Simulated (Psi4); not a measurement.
Run report: SiNH₄, single-point calculation (part 1 of 2)

- system: SiNH₄, multiplicity 2
- method: MP2/6-31+G**, UHF, DKH2 (Psi4 1.11)

The geometry comes from this level: PBE0-D4/def2-TZVP.

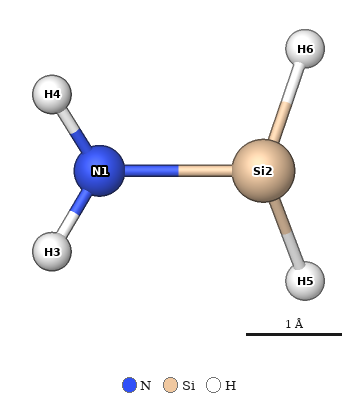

**Figure 1.** The structure as given in the input (ball-and-stick view, seen at a tilt; atoms are numbered from 1 in the order of the input). Bond lengths as drawn: H–N 1.01 Å, H–Si 1.49 Å and N–Si 1.72 Å.

The input (job.inp):
```
memory 1600 mb

molecule {
  0 2
  N     -0.062300    -0.863500     0.020900
  Si     0.307400     0.815300     0.161600
  H      0.565000    -1.475900    -0.476400
  H     -0.503600    -1.346500     0.787600
  H      0.657400     1.307800    -1.204100
  H     -0.921600     1.498900     0.664300
  symmetry c1
}

set {
  reference uhf
  scf_type direct
  freeze_core true
  mp2_type conv
  s_orthogonalization partialcholesky
  relativistic dkh
  dkh_order 2
}

energy_value, wavefunction = energy("mp2/6-31+G**", return_wfn=True)
print_variables()
```

Launch command:
```bash
psi4 -n 1 job.inp job.out
```

Output:
```
Psi4 1.11 release

Relativistic analytic gradients are not implemented yet, re-routing to finite differences.

   => Loading Basis Set <=

    Name: 6-31+G**
    Role: ORBITAL
    Keyword: BASIS

         ---------------------------------------------------------
                                   SCF
                              UHF Reference
                        1 Threads,   1525 MiB Core
         ---------------------------------------------------------

  ==> Geometry <==

    Molecular point group: c1
    Full point group: C1

    Geometry (in Angstrom), charge = 0, multiplicity = 2:

       Center              X                  Y                   Z               Mass
    ------------   -----------------  -----------------  -----------------  -----------------
         N           -0.225810456790    -1.096097444378    -0.078713501592    14.003074004430
         SI           0.143889543210     0.582702555622     0.061986498408    27.976926534650
         H            0.401489543210    -1.708497444378    -0.576013501592     1.007825032230
         H           -0.667110456790    -1.579097444378     0.687986498408     1.007825032230
         H            0.493889543210     1.075202555622    -1.303713501592     1.007825032230
         H           -1.085110456790     1.266302555622     0.564686498408     1.007825032230

  Running in c1 symmetry.

  Rotational constants: A =      3.09355  B =      0.46169  C =      0.42240 [cm^-1]
  Rotational constants: A =  92742.30220  B =  13841.06886  C =  12663.14855 [MHz]
  Nuclear repulsion =   57.591071215368189

  Charge       = 0
  Multiplicity = 2
  Electrons    = 25
  Nalpha       = 13
  Nbeta        = 12

  ==> Algorithm <==

  SCF Algorithm Type is DIRECT.
  DIIS enabled.
  MOM disabled.
  Fractional occupation disabled.
  Guess Type is SAD.
  Energy threshold   = 1.00e-08
  Density threshold  = 1.00e-08
  Integral threshold = 1.00e-12

  ==> Primary Basis <==

  Basis Set: 6-31+G**
    Blend: 6-31+G**
    Number of shells: 30
    Number of basis functions: 62
    Number of Cartesian functions: 62
    Spherical Harmonics?: false
    Max angular momentum: 2

   => Loading Basis Set <=

    Name: (6-31+G** AUX)
    Role: JKFIT
    Keyword: DF_BASIS_SCF

   => Loading Basis Set <=

    Name: (6-31+G** AUX)
    Role: DECON
    Keyword: BASIS_RELATIVISTIC

  Starting with a DF guess...

  ==> Integral Setup <==

  DFHelper Memory: AOs need 0.012 GiB; user supplied 1.118 GiB.
  SCF_SUBTYPE=INCORE selected. In-core MEM_DF algorithm will be used.
  Using in-core AOs.

  ==> MemDFJK: Density-Fitted J/K Matrices <==

    J tasked:                   Yes
    K tasked:                   Yes
    wK tasked:                   No
    Memory [MiB]:              1144
    Algorithm:                 Core
    Schwarz Cutoff:           1E-12
    Mask sparsity (%):       0.0520
    Fitting Condition:        1E-10

   => Auxiliary Basis Set <=

  Basis Set: (6-31+G** AUX)
    Blend: HEAVY-AUG-CC-PVDZ-JKFIT
    Number of shells: 104
    Number of basis functions: 351
    Number of Cartesian functions: 351
    Spherical Harmonics?: false
    Max angular momentum: 3

    Computing 2-order Douglas-Kroll-Hess integrals.
    Adding Douglas-Kroll-Hess corrections to the potential integrals.
    Proceeding with canonical orthogonalization in reduced basis.
  Minimum eigenvalue in the overlap matrix is 2.7796878093E-03.
  Reciprocal condition number of the overlap matrix is 3.8606066363E-04.

  ==> Pre-Iterations <==

  SCF Guess: Superposition of Atomic Densities via on-the-fly atomic UHF (no occupation information).

   -------------------------
    Irrep   Nso     Nmo
   -------------------------
     A         62      62
   -------------------------
    Total      62      62
   -------------------------

  ==> Iterations <==

                           Total Energy        Delta E     RMS |[F,P]|

   @DF-UHF iter SAD:  -345.53418411412582   -3.45534e+02   0.00000e+00
   @DF-UHF iter   1:  -346.14711224702705   -6.12928e-01   6.84395e-03 ADIIS/DIIS
   @DF-UHF iter   2:  -346.21134345152166   -6.42312e-02   3.99144e-03 ADIIS/DIIS
   @DF-UHF iter   3:  -346.23834311152922   -2.69997e-02   5.79575e-04 ADIIS/DIIS
   @DF-UHF iter   4:  -346.23968743482976   -1.34432e-03   1.20500e-04 ADIIS/DIIS
   @DF-UHF iter   5:  -346.23978050514472   -9.30703e-05   4.46541e-05 DIIS
   @DF-UHF iter   6:  -346.23979919646536   -1.86913e-05   1.56819e-05 DIIS
   @DF-UHF iter   7:  -346.23980169123945   -2.49477e-06   4.00739e-06 DIIS
   @DF-UHF iter   8:  -346.23980183951898   -1.48280e-07   1.39067e-06 DIIS
   @DF-UHF iter   9:  -346.23980185753908   -1.80201e-08   5.37263e-07 DIIS
   @DF-UHF iter  10:  -346.23980186051648   -2.97740e-09   1.97037e-07 DIIS
   @DF-UHF iter  11:  -346.23980186093712   -4.20641e-10   7.51943e-08 DIIS
   @DF-UHF iter  12:  -346.23980186099328   -5.61613e-11   2.93026e-08 DIIS
   @DF-UHF iter  13:  -346.23980186100221   -8.92442e-12   9.71782e-09 DIIS

  DF guess converged.

  ==> DirectJK: Integral-Direct J/K Matrices <==

    J tasked:                  Yes
    K tasked:                  Yes
    wK tasked:                  No
    Integrals threads:           1
    Screening Type:           CSAM
    Screening Cutoff:        1E-12
    Incremental Fock:           No

   @UHF iter  14:  -346.23986463888326   -3.46240e+02   5.61079e-06 DIIS
   @UHF iter  15:  -346.23986470942600   -7.05427e-08   1.00492e-06 DIIS
   @UHF iter  16:  -346.23986471280273   -3.37673e-09   1.85212e-07 DIIS
   @UHF iter  17:  -346.23986471295404   -1.51317e-10   5.72756e-08 DIIS
   @UHF iter  18:  -346.23986471297502   -2.09752e-11   1.85317e-08 DIIS
   @UHF iter  19:  -346.23986471297837   -3.35376e-12   8.34513e-09 DIIS
  Energy and wave function converged.

  ==> Post-Iterations <==

   @Spin Contamination Metric:   4.950487251E-03
   @S^2 Expected:                7.500000000E-01
   @S^2 Observed:                7.549504873E-01
   @S   Expected:                5.000000000E-01
   @S   Observed:                5.000000000E-01

    Orbital Energies [Eh]
    ---------------------

    Alpha Occupied:

       1A    -68.957518     2A    -15.569151     3A     -6.163464
       4A     -4.250450     5A     -4.242596     6A     -4.242376
       7A     -1.150824     8A     -0.721910     9A     -0.666327
      10A     -0.547584    11A     -0.479109    12A     -0.467379
      13A     -0.301828

    Alpha Virtual:

      14A      0.057787    15A      0.076115    16A      0.087420
      17A      0.095651    18A      0.160179    19A      0.179888
      20A      0.205021    21A      0.211873    22A      0.217636
      23A      0.271797    24A      0.299215    25A      0.352797
      26A      0.379113    27A      0.497775    28A      0.499734
      29A      0.500723    30A      0.642032    31A      0.811088
      32A      0.813558    33A      0.873274    34A      0.880922
      35A      0.984612    36A      1.148481    37A      1.178609
      38A      1.178754    39A      1.275445    40A      1.280989
      41A      1.400149    42A      1.428217    43A      1.457437
      44A      1.768457    45A      1.958307    46A      2.344056
      47A      2.376487    48A      2.420792    49A      2.460596
      50A      2.489928    51A      2.534066    52A      2.570753
      53A      2.746175    54A      2.859688    55A      2.934245
      56A      2.946818    57A      3.106157    58A      3.254811
      59A      3.381870    60A      3.675702    61A      3.796326
      62A      4.408881

    Beta Occupied:

       1A    -68.952551     2A    -15.563732     3A     -6.155686
       4A     -4.239818     5A     -4.239372     6A     -4.231395
       7A     -1.135094     8A     -0.691059     9A     -0.662867
      10A     -0.528894    11A     -0.463440    12A     -0.413386

    Beta Virtual:

      13A      0.044891    14A      0.063942    15A      0.082930
      16A      0.088303    17A      0.127583    18A      0.164024
      19A      0.187984    20A      0.221548    21A      0.235731
      22A      0.236447    23A      0.276601    24A      0.316068
      25A      0.356154    26A      0.382474    27A      0.509625
      28A      0.511727    29A      0.553500    30A      0.656440
      31A      0.823014    32A      0.845407    33A      0.911995
      34A      0.914944    35A      1.004637    36A      1.160855
      37A      1.182566    38A      1.200340    39A      1.280027
      40A      1.283397    41A      1.412349    42A      1.439070
      43A      1.461877    44A      1.777548    45A      1.968018
      46A      2.352532    47A      2.386781    48A      2.428358
      49A      2.468507    50A      2.490244    51A      2.541002
      52A      2.577190    53A      2.747890    54A      2.864800
      55A      2.940484    56A      2.950828    57A      3.112388
      58A      3.256982    59A      3.392984    60A      3.677889
      61A      3.798048    62A      4.413908

    Final Occupation by Irrep:
              A
    DOCC [    12 ]
    SOCC [     1 ]
    NA   [    13 ]
    NB   [    12 ]

  @UHF Final Energy:  -346.23986471297837

   => Energetics <=

    Nuclear Repulsion Energy =             57.5910712153681885
    One-Electron Energy =                -592.6240622506611544
    Two-Electron Energy =                 188.7931263223146345
    Total Energy =                       -346.2398647129783740

  UHF NO Occupations:
  HONO-2 :   11  A 1.9995973
  HONO-1 :   12  A 1.9980854
  HONO-0 :   13  A 1.0000000
  LUNO+0 :   14  A 0.0019146
  LUNO+1 :   15  A 0.0004027
  LUNO+2 :   16  A 0.0000580
  LUNO+3 :   17  A 0.0000558

Computation Completed

Properties will be evaluated at   0.000000,   0.000000,   0.000000 [a0]

Properties computed using the SCF density matrix

 Multipole Moments:

 ------------------------------------------------------------------------------------
     Multipole            Electronic (a.u.)      Nuclear  (a.u.)        Total (a.u.)
 ------------------------------------------------------------------------------------

 L = 1.  Multiply by 2.5417464519 to convert [e a0] to [Debye]
 Dipole X            :          1.0395931           -0.7994702            0.2401229
 Dipole Y            :          0.4209711           -0.8710430           -0.4500719
 Dipole Z            :          0.8352369           -0.5862640            0.2489729
 Magnitude           :                                                    0.5676365

 ------------------------------------------------------------------------------------

	total time  =          1 seconds =       0.02 minutes
   => Loading Basis Set <=

    Name: (6-31+G** AUX)
    Role: DECON
    Keyword: BASIS_RELATIVISTIC

 MINTS: Wrapper to libmints.

   Calculation information:
      Number of threads:                 1
      Number of atoms:                   6
      Number of AO shells:              30
      Number of SO shells:              30
      Number of primitives:             66
      Number of atomic orbitals:        62
      Number of basis functions:        62
```

Cost: the Psi4 run behind this (6 atoms in its input) took 3.9 s (wall time) on one thread of Intel Xeon Platinum 8488C (Sapphire Rapids). The host was shared with other jobs, which can slow a run.
